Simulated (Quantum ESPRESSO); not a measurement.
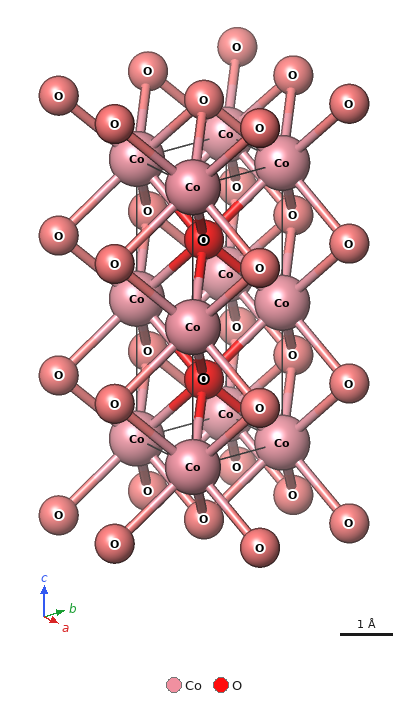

Fig. 1: The structure (ball-and-stick view of the cell of the calculation, seen slightly off an axis; neighbours outside the cell are drawn fainter). An atom can appear more than once, as a periodic image. Near neighbours in the periodic cell (some may lie outside the picture): Co has 6 O at 2.16 Å; O has 6 Co at 2.16 Å.

Single-point calculation of CoO (part 1 of 2)

The run: single-point calculation of CoO (P-6m2, 4 atoms in the cell). Method and program: Kohn-Sham DFT of a periodic cell, LDA, DFT+U, GBRV 1.5 LDA, spin-polarised (Quantum ESPRESSO 7.5).

The structure was built on a prototype by a generator; it need not be a known phase.

## The input
```
&CONTROL
  calculation = 'scf'
  prefix = 'pwscf'
  outdir = './tmp'
  pseudo_dir = './pseudo'
  tprnfor = .true.
  disk_io = 'nowf'
/
&SYSTEM
  ibrav = 0
  nat = 4
  ntyp = 4
  ecutwfc = 56
  ecutrho = 448
  nbnd = 35
  occupations = 'smearing'
  smearing = 'gaussian'
  degauss = 0.00367493
  nspin = 2
  starting_magnetization(1) = 0.1765
  starting_magnetization(2) = 0
  starting_magnetization(3) = -0.1765
  starting_magnetization(4) = -0
  nosym = .true.
  starting_ns_eigenvalue(1,1,1) = 1
  starting_ns_eigenvalue(2,1,1) = 1
  starting_ns_eigenvalue(3,1,1) = 1
  starting_ns_eigenvalue(4,1,1) = 1
  starting_ns_eigenvalue(5,1,1) = 1
  starting_ns_eigenvalue(1,2,1) = 0
  starting_ns_eigenvalue(2,2,1) = 0
  starting_ns_eigenvalue(3,2,1) = 0
  starting_ns_eigenvalue(4,2,1) = 1
  starting_ns_eigenvalue(5,2,1) = 1
  starting_ns_eigenvalue(1,1,3) = 0
  starting_ns_eigenvalue(2,1,3) = 0
  starting_ns_eigenvalue(3,1,3) = 0
  starting_ns_eigenvalue(4,1,3) = 1
  starting_ns_eigenvalue(5,1,3) = 1
  starting_ns_eigenvalue(1,2,3) = 1
  starting_ns_eigenvalue(2,2,3) = 1
  starting_ns_eigenvalue(3,2,3) = 1
  starting_ns_eigenvalue(4,2,3) = 1
  starting_ns_eigenvalue(5,2,3) = 1
/
&ELECTRONS
  conv_thr = 1d-06
  electron_maxstep = 100
  mixing_beta = 0.7
  mixing_ndim = 20
/
ATOMIC_SPECIES
Co1   58.9332 co_lda_v1.2.uspp.F.UPF
O1    15.9990 o_lda_v1.2.uspp.F.UPF
Co2   58.9332 co_lda_v1.2.uspp.F.UPF
O2    15.9990 o_lda_v1.2.uspp.F.UPF
CELL_PARAMETERS angstrom
   2.8562992300    0.0000000000    0.0000000000
  -1.4281496100    2.4736276900    0.0000000000
   0.0000000000    0.0000000000    5.5752130600
ATOMIC_POSITIONS crystal
Co1    0.0000000000    0.0000000000    0.0000000000
O1     0.6666666667    0.3333333333    0.2500000000
Co2    0.0000000000    0.0000000000    0.5000000000
O2     0.6666666667    0.3333333333    0.7500000000
K_POINTS automatic
6 6 3 0 0 0
HUBBARD {ortho-atomic}
U Co1-3d 6.0
U Co2-3d 6.0
```

Machine: 2 threads of Intel Xeon @ 2.50GHz (Skylake/Cascade Lake), 16 GiB of memory available, shared host.

Run as:
```bash
OMP_NUM_THREADS=1 mpirun -n 2 pw.x -nk 2 -in pw.in > pw.out
```

## Output
```
This program is part of the open-source Quantum ESPRESSO suite
     for quantum simulation of materials; please cite
         "P. Giannozzi et al., J. Phys.:Condens. Matter 21 395502 (2009);
         "P. Giannozzi et al., J. Phys.:Condens. Matter 29 465901 (2017);
         "P. Giannozzi et al., J. Chem. Phys. 152 154105 (2020);
          URL
     in publications or presentations arising from this work. More details at

     K-points division:     npool     =       2
     Subspace diagonalization in iterative solution of the eigenvalue problem:
     a serial algorithm will be used

     G-vector sticks info
     --------------------
     sticks:   dense  smooth     PW     G-vecs:    dense   smooth      PW
     Sum         913     439    151                42623    15009    2951

     Using Slab Decomposition

     bravais-lattice index     =            0
     lattice parameter (alat)  =       5.3976  a.u.
     unit-cell volume          =     265.8252 (a.u.)^3
     number of atoms/cell      =            4
     number of atomic types    =            4
     number of electrons       =        46.00
     number of Kohn-Sham states=           35
     kinetic-energy cutoff     =      56.0000  Ry
     charge density cutoff     =     448.0000  Ry
     scf convergence threshold =      1.0E-06
     mixing beta               =       0.7000
     number of iterations used =           20  plain     mixing
     Exchange-correlation= SLA  PZ   NOGX NOGC
                           (   1   1   0   0   0   0   0)
     Hubbard projectors: ortho-atomic
     Hubbard parameters of DFT+U (Dudarev formulation) in eV:
     U(Co1-3d) =  6.0000
     U(Co2-3d) =  6.0000

     Internal variables: lda_plus_u =T, lda_plus_u_kind = 0

     Internal variables: orbital_resolved =F, hub_pot_fix =F, apply_U = F

     celldm(1)=   5.397623  celldm(2)=   0.000000  celldm(3)=   0.000000
     celldm(4)=   0.000000  celldm(5)=   0.000000  celldm(6)=   0.000000

     crystal axes: (cart. coord. in units of alat)
               a(1) = (   1.000000   0.000000   0.000000 )
               a(2) = (  -0.500000   0.866025   0.000000 )
               a(3) = (   0.000000   0.000000   1.951901 )

     reciprocal axes: (cart. coord. in units 2 pi/alat)
               b(1) = (  1.000000  0.577350 -0.000000 )
               b(2) = (  0.000000  1.154701  0.000000 )
               b(3) = (  0.000000 -0.000000  0.512321 )

     PseudoPot. # 1 for Co read from file:
     co_lda_v1.2.uspp.F.UPF
     Pseudo is Ultrasoft + core correction, Zval = 17.0
     Generated by new atomic code, or converted to UPF format
     Using radial grid of  863 points,  6 beta functions with:
                l(1) =   0
                l(2) =   0
                l(3) =   1
                l(4) =   1
                l(5) =   2
                l(6) =   2
     Q(r) pseudized with  8 coefficients,  rinner =    1.200   1.200   1.200
                                                       1.200   1.200

     PseudoPot. # 2 for O  read from file:
     o_lda_v1.2.uspp.F.UPF
     Pseudo is Ultrasoft + core correction, Zval =  6.0
     Generated by new atomic code, or converted to UPF format
     Using radial grid of  737 points,  5 beta functions with:
                l(1) =   0
                l(2) =   0
                l(3) =   1
                l(4) =   1
                l(5) =   2
     Q(r) pseudized with  8 coefficients,  rinner =    0.900   0.900   0.900
                                                       0.900   0.900

     PseudoPot. # 3 for Co read from file:
     co_lda_v1.2.uspp.F.UPF
     Pseudo is Ultrasoft + core correction, Zval = 17.0
     Generated by new atomic code, or converted to UPF format
     Using radial grid of  863 points,  6 beta functions with:
                l(1) =   0
                l(2) =   0
                l(3) =   1
                l(4) =   1
                l(5) =   2
                l(6) =   2
     Q(r) pseudized with  8 coefficients,  rinner =    1.200   1.200   1.200
                                                       1.200   1.200

     PseudoPot. # 4 for O  read from file:
     o_lda_v1.2.uspp.F.UPF
     Pseudo is Ultrasoft + core correction, Zval =  6.0
     Generated by new atomic code, or converted to UPF format
     Using radial grid of  737 points,  5 beta functions with:
                l(1) =   0
                l(2) =   0
                l(3) =   1
                l(4) =   1
                l(5) =   2
     Q(r) pseudized with  8 coefficients,  rinner =    0.900   0.900   0.900
                                                       0.900   0.900

     atomic species   valence    mass     pseudopotential
     Co1              17.00    58.93320     Co( 1.00)
     O1                6.00    15.99900     O ( 1.00)
     Co2              17.00    58.93320     Co( 1.00)
     O2                6.00    15.99900     O ( 1.00)

     Starting magnetic structure
     atomic species   magnetization
     Co1             0.176
     O1              0.000
     Co2            -0.176
     O2             -0.000

     No symmetry found

   Cartesian axes

     site n.     atom                  positions (alat units)
         1        Co1    tau(   1) = (   0.0000000   0.0000000   0.0000000  )
         2        O1     tau(   2) = (   0.5000000   0.2886751   0.4879752  )
         3        Co2    tau(   3) = (   0.0000000   0.0000000   0.9759505  )
         4        O2     tau(   4) = (   0.5000000   0.2886751   1.4639257  )

     number of k points=    56  Gaussian smearing, width (Ry)=  0.0037
                       cart. coord. in units 2pi/alat
        k(    1) = (   0.0000000   0.0000000   0.0000000), wk =   0.0092593
        k(    2) = (   0.0000000   0.0000000   0.1707737), wk =   0.0185185
        k(    3) = (   0.0000000   0.1924501   0.0000000), wk =   0.0185185
        k(    4) = (   0.0000000   0.1924501   0.1707737), wk =   0.0185185
        k(    5) = (   0.0000000   0.1924501  -0.1707737), wk =   0.0185185
        k(    6) = (   0.0000000   0.3849002   0.0000000), wk =   0.0185185
        k(    7) = (   0.0000000   0.3849002   0.1707737), wk =   0.0185185
        k(    8) = (   0.0000000   0.3849002  -0.1707737), wk =   0.0185185
        k(    9) = (   0.0000000  -0.5773503   0.0000000), wk =   0.0092593
        k(   10) = (   0.0000000  -0.5773503   0.1707737), wk =   0.0185185
        k(   11) = (   0.1666667   0.0962250   0.0000000), wk =   0.0185185
        k(   12) = (   0.1666667   0.0962250   0.1707737), wk =   0.0185185
        k(   13) = (   0.1666667   0.0962250  -0.1707737), wk =   0.0185185
        k(   14) = (   0.1666667   0.2886751   0.0000000), wk =   0.0185185
        k(   15) = (   0.1666667   0.2886751   0.1707737), wk =   0.0185185
        k(   16) = (   0.1666667   0.2886751  -0.1707737), wk =   0.0185185
        k(   17) = (   0.1666667   0.4811252   0.0000000), wk =   0.0185185
        k(   18) = (   0.1666667   0.4811252   0.1707737), wk =   0.0185185
        k(   19) = (   0.1666667   0.4811252  -0.1707737), wk =   0.0185185
        k(   20) = (   0.1666667  -0.4811252   0.0000000), wk =   0.0185185
        k(   21) = (   0.1666667  -0.4811252   0.1707737), wk =   0.0185185
        k(   22) = (   0.1666667  -0.4811252  -0.1707737), wk =   0.0185185
        k(   23) = (   0.1666667  -0.2886751   0.0000000), wk =   0.0185185
        k(   24) = (   0.1666667  -0.2886751   0.1707737), wk =   0.0185185
        k(   25) = (   0.1666667  -0.2886751  -0.1707737), wk =   0.0185185
        k(   26) = (   0.1666667  -0.0962250   0.0000000), wk =   0.0185185
        k(   27) = (   0.1666667  -0.0962250   0.1707737), wk =   0.0185185
        k(   28) = (   0.1666667  -0.0962250  -0.1707737), wk =   0.0185185
        k(   29) = (   0.3333333   0.1924501   0.0000000), wk =   0.0185185
        k(   30) = (   0.3333333   0.1924501   0.1707737), wk =   0.0185185
        k(   31) = (   0.3333333   0.1924501  -0.1707737), wk =   0.0185185
        k(   32) = (   0.3333333   0.3849002   0.0000000), wk =   0.0185185
        k(   33) = (   0.3333333   0.3849002   0.1707737), wk =   0.0185185
        k(   34) = (   0.3333333   0.3849002  -0.1707737), wk =   0.0185185
        k(   35) = (   0.3333333   0.5773503   0.0000000), wk =   0.0185185
        k(   36) = (   0.3333333   0.5773503   0.1707737), wk =   0.0185185
        k(   37) = (   0.3333333   0.5773503  -0.1707737), wk =   0.0185185
        k(   38) = (   0.3333333  -0.3849002   0.0000000), wk =   0.0185185
        k(   39) = (   0.3333333  -0.3849002   0.1707737), wk =   0.0185185
        k(   40) = (   0.3333333  -0.3849002  -0.1707737), wk =   0.0185185
        k(   41) = (   0.3333333  -0.1924501   0.0000000), wk =   0.0185185
        k(   42) = (   0.3333333  -0.1924501   0.1707737), wk =   0.0185185
        k(   43) = (   0.3333333  -0.1924501  -0.1707737), wk =   0.0185185
        k(   44) = (   0.3333333  -0.0000000   0.0000000), wk =   0.0185185
        k(   45) = (   0.3333333  -0.0000000   0.1707737), wk =   0.0185185
        k(   46) = (   0.3333333  -0.0000000  -0.1707737), wk =   0.0185185
        k(   47) = (  -0.5000000  -0.2886751   0.0000000), wk =   0.0092593
        k(   48) = (  -0.5000000  -0.2886751   0.1707737), wk =   0.0185185
        k(   49) = (  -0.5000000  -0.0962250   0.0000000), wk =   0.0185185
        k(   50) = (  -0.5000000  -0.0962250   0.1707737), wk =   0.0185185
        k(   51) = (  -0.5000000  -0.0962250  -0.1707737), wk =   0.0185185
        k(   52) = (  -0.5000000   0.0962250   0.0000000), wk =   0.0185185
        k(   53) = (  -0.5000000   0.0962250   0.1707737), wk =   0.0185185
        k(   54) = (  -0.5000000   0.0962250  -0.1707737), wk =   0.0185185
        k(   55) = (  -0.5000000  -0.8660254   0.0000000), wk =   0.0092593
        k(   56) = (  -0.5000000  -0.8660254   0.1707737), wk =   0.0185185

     Dense  grid:    42623 G-vectors     FFT dimensions: (  40,  40,  72)

     Smooth grid:    15009 G-vectors     FFT dimensions: (  25,  25,  54)

     Check: negative core charge=   -0.000025
     Generating pointlists ...
     new r_m :   0.3118 (alat units)  1.6831 (a.u.) for type    1
     new r_m :   0.3118 (alat units)  1.6831 (a.u.) for type    2
     new r_m :   0.3118 (alat units)  1.6831 (a.u.) for type    3
     new r_m :   0.3118 (alat units)  1.6831 (a.u.) for type    4

     Initial potential from superposition of free atoms

     starting charge      44.0000, renormalised to      46.0000

     STARTING HUBBARD OCCUPATIONS:

     =================== HUBBARD OCCUPATIONS ===================
     ------------------------ ATOM    1 ------------------------
     Tr[ns(  1)] (up, down, total) =   5.00000  2.00000  7.00000
     Atomic magnetic moment for atom   1 =   3.00000
     SPIN  1
     eigenvalues:
       1.000  1.000  1.000  1.000  1.000
     eigenvectors (columns):
       1.000  0.000  0.000  0.000  0.000
       0.000  1.000  0.000  0.000  0.000
       0.000  0.000  1.000  0.000  0.000
       0.000  0.000  0.000  1.000  0.000
       0.000  0.000  0.000  0.000  1.000
     occupation matrix ns (before diag.):
       1.000  0.000  0.000  0.000  0.000
       0.000  1.000  0.000  0.000  0.000
       0.000  0.000  1.000  0.000  0.000
       0.000  0.000  0.000  1.000  0.000
       0.000  0.000  0.000  0.000  1.000
     SPIN  2
     eigenvalues:
       0.400  0.400  0.400  0.400  0.400
     eigenvectors (columns):
       1.000  0.000  0.000  0.000  0.000
       0.000  1.000  0.000  0.000  0.000
       0.000  0.000  1.000  0.000  0.000
       0.000  0.000  0.000  1.000  0.000
       0.000  0.000  0.000  0.000  1.000
     occupation matrix ns (before diag.):
       0.400  0.000  0.000  0.000  0.000
       0.000  0.400  0.000  0.000  0.000
       0.000  0.000  0.400  0.000  0.000
       0.000  0.000  0.000  0.400  0.000
       0.000  0.000  0.000  0.000  0.400
     ------------------------ ATOM    3 ------------------------
     Tr[ns(  3)] (up, down, total) =   2.00000  5.00000  7.00000
     Atomic magnetic moment for atom   3 =  -3.00000
     SPIN  1
     eigenvalues:
       0.400  0.400  0.400  0.400  0.400
     eigenvectors (columns):
       1.000  0.000  0.000  0.000  0.000
       0.000  1.000  0.000  0.000  0.000
       0.000  0.000  1.000  0.000  0.000
       0.000  0.000  0.000  1.000  0.000
       0.000  0.000  0.000  0.000  1.000
     occupation matrix ns (before diag.):
       0.400  0.000  0.000  0.000  0.000
       0.000  0.400  0.000  0.000  0.000
       0.000  0.000  0.400  0.000  0.000
       0.000  0.000  0.000  0.400  0.000
       0.000  0.000  0.000  0.000  0.400
     SPIN  2
     eigenvalues:
       1.000  1.000  1.000  1.000  1.000
     eigenvectors (columns):
       1.000  0.000  0.000  0.000  0.000
       0.000  1.000  0.000  0.000  0.000
       0.000  0.000  1.000  0.000  0.000
       0.000  0.000  0.000  1.000  0.000
       0.000  0.000  0.000  0.000  1.000
     occupation matrix ns (before diag.):
       1.000  0.000  0.000  0.000  0.000
       0.000  1.000  0.000  0.000  0.000
       0.000  0.000  1.000  0.000  0.000
       0.000  0.000  0.000  1.000  0.000
       0.000  0.000  0.000  0.000  1.000

     Number of occupied Hubbard levels =   14.0000

     Atomic wfc used for Hubbard projectors are orthogonalized

     Starting wfcs are   34 randomized atomic wfcs +    1 random wfcs

     Self-consistent Calculation

     iteration #  1     ecut=    56.00 Ry     beta= 0.70
     Davidson diagonalization with overlap
     ethr =  1.00E-02,  avg # of iterations =  4.2
```

Timing: the LDA+U single point behind this (4 atoms in its input) took 71 s on 2 MPI ranks of Intel Xeon Platinum 8259CL (Skylake/Cascade Lake). The machine was shared with other jobs, which can slow a run.
